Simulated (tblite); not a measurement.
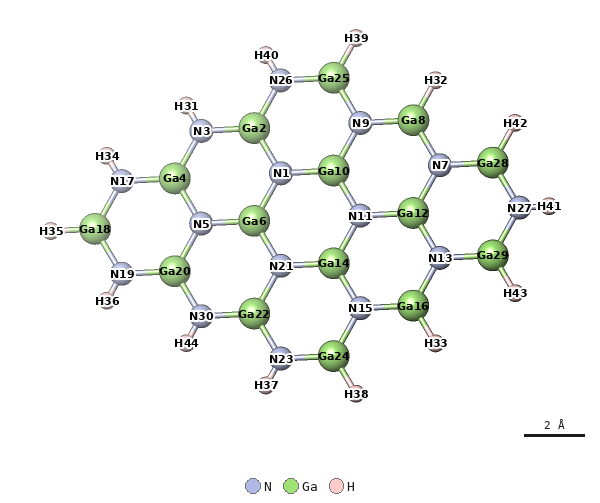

Figure 1. The structure as given in the input (ball-and-stick view, seen at a tilt; atoms are numbered from 1 in the order of the input). Sticks mark near contacts. Bond lengths as drawn: Ga–H 1.54 to 1.55 Å, Ga–N 1.84 to 1.86 Å and H–N 1.04 Å.

Geometry relaxation of Ga$_{15}$N$_{15}$H$_{14}$

The run: geometry relaxation of Ga$_{15}$N$_{15}$H$_{14}$. Method and program: GFN2-xTB geometry optimisation, gas phase (tblite 0.8.0).

Input
```
{"job": {"kind": "relax", "xc": "GFN2-xTB", "basis": "xTB"}, "charge": 0, "multiplicity": 1}
N     -1.617300     0.911600    -0.001600
Ga    -3.227600     1.841000    -0.006900
N     -4.821300     0.911100     0.001000
Ga    -4.827200    -0.932200    -0.006200
N     -3.225400    -1.862800     0.003400
Ga    -1.625500    -0.937100    -0.002600
N      3.184300     3.690100    -0.003300
Ga     1.585500     4.616100     0.001500
N     -0.017400     3.686300    -0.000400
Ga    -0.022900     1.837600     0.001600
N      1.580000     0.912200    -0.002100
Ga     3.181700     1.836400    -0.000000
N      4.783000     0.914100     0.005000
Ga     1.584300    -0.937200    -0.002700
N      3.182000    -1.856500     0.000200
Ga     4.784500    -0.936000     0.006300
N     -6.428300    -1.859700     0.000900
Ga    -6.429800    -3.715000    -0.001000
N     -4.827100    -4.634800     0.002500
Ga    -3.221600    -3.710700     0.002700
N     -0.022400    -1.857800     0.001500
Ga    -0.021000    -3.710100    -0.000200
N      1.585500    -4.632000     0.006600
Ga     3.180000    -3.715900    -0.001500
Ga    -1.621700     4.616000     0.000900
N     -3.230500     3.687500     0.002500
N      6.389200     3.690700    -0.000700
Ga     4.785800     4.614000     0.001200
Ga     6.389100     1.838800    -0.002000
N     -1.621100    -4.636200     0.003400
H     -5.723600     1.434000    -0.001100
H      1.580200     6.164700     0.000200
H      6.127700    -1.711500    -0.001900
H     -7.327200    -1.342900     0.003700
H     -7.769800    -4.484800    -0.003300
H     -4.826000    -5.674400    -0.002900
H      1.581300    -5.676500    -0.004100
H      4.527500    -4.484100    -0.002600
H     -1.621100     6.159500    -0.000100
H     -4.129800     4.211800     0.001200
H      7.289100     4.206100     0.003800
H      4.792300     6.157800     0.003700
H      7.735800     1.064400    -0.003600
H     -1.619600    -5.677100    -0.001800
```

The first line tells a small driver script what to run in tblite; the rest is the geometry in Å.

Run on 4 CPU threads, shared host.

Launch command:
```bash
OMP_NUM_THREADS=4 python <driver script> task.json out
```

What the program printed
```
step      E/eV     max force
  0   -1882.22924    0.997
  1   -1882.30336    0.272
  2   -1882.31411    0.218
  3   -1882.32717    0.161
  4   -1882.33142    0.179
  5   -1882.34053    0.150
  6   -1882.34414    0.112
  7   -1882.34822    0.119
  8   -1882.35173    0.113
  9   -1882.35452    0.088
 10   -1882.35578    0.052
 11   -1882.35645    0.046
 12   -1882.35705    0.051
 13   -1882.35767    0.052
 14   -1882.35820    0.049
 15   -1882.35858    0.036
 16   -1882.35885    0.029
 17   -1882.35908    0.028
 18   -1882.35927    0.024
 19   -1882.35942    0.025
 20   -1882.35954    0.022
 21   -1882.35964    0.017
```

Trajectory as extended XYZ (Å, eV, eV/Å), 2 of the 22 frames kept, from step=0 to step=21
```
44
Properties=species:S:1:pos:R:3:forces:R:3 step=0 energy=-1882.22924
N    -1.6173    0.9116   -0.0016   -0.1700   0.0350  -0.0060
Ga   -3.2276    1.8410   -0.0069    0.0350  -0.1300   0.0140
N    -4.8213    0.9111    0.0010   -0.7010   0.4420  -0.0060
Ga   -4.8272   -0.9322   -0.0062   -0.0390   0.0290   0.0150
N    -3.2254   -1.8628    0.0034   -0.0520   0.0170  -0.0070
Ga   -1.6255   -0.9371   -0.0026    0.0620   0.0350   0.0070
N     3.1843    3.6901   -0.0033    0.0270   0.0200   0.0020
Ga    1.5855    4.6161    0.0015   -0.0670  -0.3880  -0.0030
N    -0.0174    3.6863   -0.0004   -0.0430   0.1370   0.0020
Ga   -0.0229    1.8376    0.0016    0.0920  -0.0750  -0.0060
N     1.5800    0.9122   -0.0021   -0.0350  -0.0060   0.0000
Ga    3.1817    1.8364    0.0000   -0.1040   0.0030   0.0010
N     4.7830    0.9141    0.0050    0.1240  -0.0200   0.0000
Ga    1.5843   -0.9372   -0.0027   -0.1570   0.0880   0.0090
N     3.1820   -1.8565    0.0002    0.1000  -0.2040  -0.0020
Ga    4.7845   -0.9360    0.0063   -0.2860   0.1740  -0.0100
N    -6.4283   -1.8597    0.0009   -0.4980  -0.0040  -0.0030
Ga   -6.4298   -3.7150   -0.0010    0.0890   0.1440   0.0030
N    -4.8271   -4.6348    0.0025   -0.1660  -0.5530  -0.0060
Ga   -3.2216   -3.7107    0.0027    0.0540  -0.1450  -0.0020
N    -0.0224   -1.8578    0.0015    0.0220  -0.0480  -0.0050
Ga   -0.0210   -3.7101   -0.0002   -0.1000  -0.0200   0.0040
N     1.5855   -4.6320    0.0066    0.1220  -0.8390  -0.0110
Ga    3.1800   -3.7159   -0.0015   -0.0470   0.1420   0.0030
Ga   -1.6217    4.6160    0.0009   -0.1410  -0.2810   0.0000
N    -3.2305    3.6875    0.0025   -0.3590   0.6330  -0.0030
N     6.3892    3.6907   -0.0007    0.4360   0.2190   0.0030
Ga    4.7858    4.6140    0.0012    0.0620  -0.0700   0.0000
Ga    6.3891    1.8388   -0.0020   -0.0030   0.0300   0.0050
N    -1.6211   -4.6362    0.0034    0.0200  -0.6950  -0.0060
H    -5.7236    1.4340   -0.0011    0.8490  -0.4880  -0.0020
H     1.5802    6.1647    0.0002    0.0040   0.1480   0.0010
H     6.1277   -1.7115   -0.0019    0.1060  -0.0590   0.0030
H    -7.3272   -1.3429    0.0037    0.6680  -0.3200  -0.0040
H    -7.7698   -4.4848   -0.0033   -0.0440  -0.0280   0.0000
H    -4.8260   -5.6744   -0.0029    0.0580   0.8230   0.0050
H     1.5813   -5.6765   -0.0041   -0.0590   0.9950   0.0090
H     4.5275   -4.4841   -0.0026    0.0450   0.0060  -0.0010
H    -1.6211    6.1595   -0.0001    0.0310   0.1190   0.0000
H    -4.1298    4.2118    0.0012    0.7380  -0.5110   0.0000
H     7.2891    4.2061    0.0038   -0.6350  -0.3540  -0.0040
H     4.7923    6.1578    0.0037   -0.0440   0.1240   0.0000
H     7.7358    1.0644   -0.0036    0.0030  -0.0490  -0.0010
H    -1.6196   -5.6771   -0.0018    0.0030   0.9260   0.0050
44
Properties=species:S:1:pos:R:3:forces:R:3 step=21 energy=-1882.35964
N    -1.6174    0.9017   -0.0035    0.0010   0.0140   0.0000
Ga   -3.2080    1.8277   -0.0007    0.0000  -0.0070   0.0000
N    -4.7980    0.9009   -0.0005    0.0020   0.0060   0.0010
Ga   -4.8168   -0.9401    0.0002    0.0110   0.0080  -0.0010
N    -3.2179   -1.8576    0.0010   -0.0140  -0.0090   0.0000
Ga   -1.6227   -0.9364   -0.0004   -0.0060  -0.0020   0.0000
N     3.1840    3.6773   -0.0019   -0.0030  -0.0040   0.0000
Ga    1.5747    4.5657   -0.0004    0.0030   0.0090   0.0000
N    -0.0280    3.6664    0.0009    0.0050  -0.0120   0.0000
Ga   -0.0235    1.8220   -0.0011   -0.0050  -0.0140   0.0010
N     1.5751    0.9103   -0.0012   -0.0070  -0.0030   0.0000
Ga    3.1716    1.8317    0.0005   -0.0100  -0.0070   0.0000
N     4.7759    0.9190    0.0045   -0.0070   0.0030  -0.0010
Ga    1.5656   -0.9299    0.0000   -0.0120   0.0020   0.0000
N     3.1605   -1.8563   -0.0007   -0.0100   0.0080  -0.0010
Ga    4.7409   -0.9186    0.0008    0.0070  -0.0010   0.0000
N    -6.4058   -1.8853   -0.0007    0.0040   0.0020   0.0000
Ga   -6.4441   -3.7204   -0.0008   -0.0010  -0.0030   0.0000
N    -4.8356   -4.6047    0.0011    0.0030   0.0030  -0.0010
Ga   -3.2226   -3.7011    0.0005    0.0080   0.0080   0.0000
N    -0.0279   -1.8504    0.0000    0.0110  -0.0090   0.0000
Ga   -0.0217   -3.6909    0.0013   -0.0010   0.0040   0.0000
N     1.5916   -4.5993    0.0049   -0.0050  -0.0050   0.0000
Ga    3.1873   -3.6974   -0.0007   -0.0020  -0.0030   0.0000
Ga   -1.6092    4.6099    0.0002   -0.0010   0.0050   0.0000
N    -3.1877    3.6790    0.0011   -0.0100  -0.0060   0.0000
N     6.3554    3.6684    0.0002    0.0040   0.0030   0.0000
Ga    4.7714    4.6160    0.0013   -0.0080   0.0090   0.0000
Ga    6.3833    1.8229    0.0001    0.0030  -0.0100   0.0000
N    -1.6188   -4.6047    0.0019    0.0060  -0.0020  -0.0010
H    -5.6740    1.4134   -0.0024    0.0050   0.0010   0.0000
H     1.5728    6.1311    0.0006   -0.0030   0.0080   0.0000
H     6.0953   -1.7027    0.0002    0.0080  -0.0090   0.0000
H    -7.2684   -1.3472    0.0023   -0.0010  -0.0070   0.0000
H    -7.7844   -4.4943   -0.0029    0.0090   0.0050   0.0000
H    -4.8008   -5.6208   -0.0015   -0.0060   0.0040   0.0000
H     1.5590   -5.6146   -0.0029    0.0030  -0.0030   0.0010
H     4.5437   -4.4491   -0.0029    0.0130   0.0040   0.0000
H    -1.5823    6.1605    0.0003    0.0100   0.0080   0.0000
H    -4.0835    4.1580    0.0008   -0.0030   0.0060   0.0000
H     7.2363    4.1771    0.0022    0.0040   0.0020   0.0000
H     4.7532    6.1687    0.0036   -0.0090   0.0030   0.0000
H     7.7178    1.0297   -0.0036    0.0010  -0.0100   0.0000
H    -1.6126   -5.6196   -0.0004    0.0030   0.0010   0.0010
```

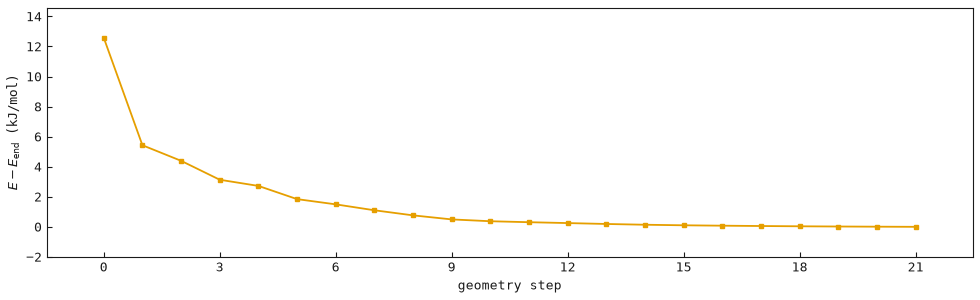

Figure 2. Progress of the relaxation, step by step (steps are counted from 0).

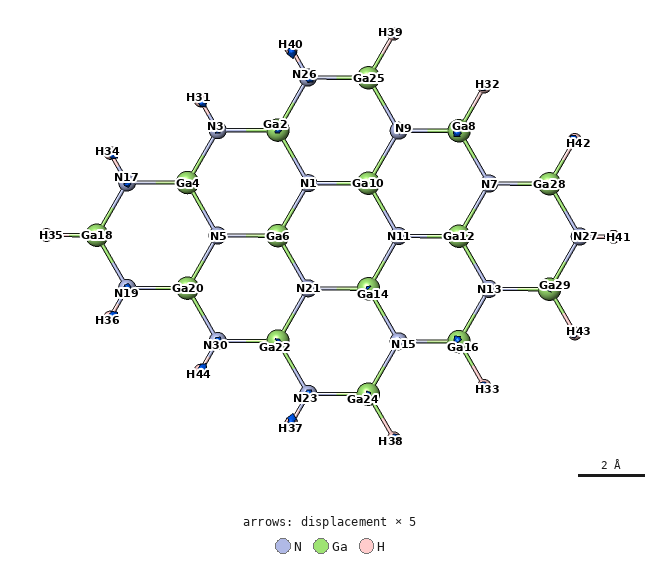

Figure 3. The starting structure with the displacements as blue arrows, magnified 5 times (ball-and-stick view, seen on its broad side). The two geometries are laid on each other by the best rigid fit. Over 21 geometry steps the energy falls by 12.6 kJ/mol. The largest force component goes from 0.99 to 0.014 eV/Å. The largest move after the best rigid fit is that of H40, 0.071 Å. By element the largest moves are H 0.071 Å, Ga 0.052 Å, N 0.044 Å. Distances before and after: N30–H44 1.041 → 1.015 Å, Ga25–N26 1.858 → 1.833 Å, N17–H34 1.037 → 1.017 Å, N15–Ga24 1.859 → 1.841 Å. Among the angles that change: Ga2–N26–H40 120.3° → 117.5°, Ga4–N17–H34 120.0° → 117.3°, N17–Ga18–N19 119.8° → 117.6°. (Atoms are counted from 1 in the order of the input.)

Summary

```json
{"quantity": "outcome", "value": "converged"}
{"quantity": "total energy", "value": "−1882.3596 eV"}
{"quantity": "HOMO", "value": "−10.65 eV"}
{"quantity": "LUMO", "value": "−8.47 eV"}
{"quantity": "point group", "value": "C2v"}
{"quantity": "dipole moment", "value": "0.37 D"}
{"quantity": "wall time", "value": "1.7 s (CPU time 2.4 s)"}
{"quantity": "peak memory", "value": "0.16 GiB"}
```

Hardware: 4 threads of Arm Neoverse V2. The machine was shared with other jobs.
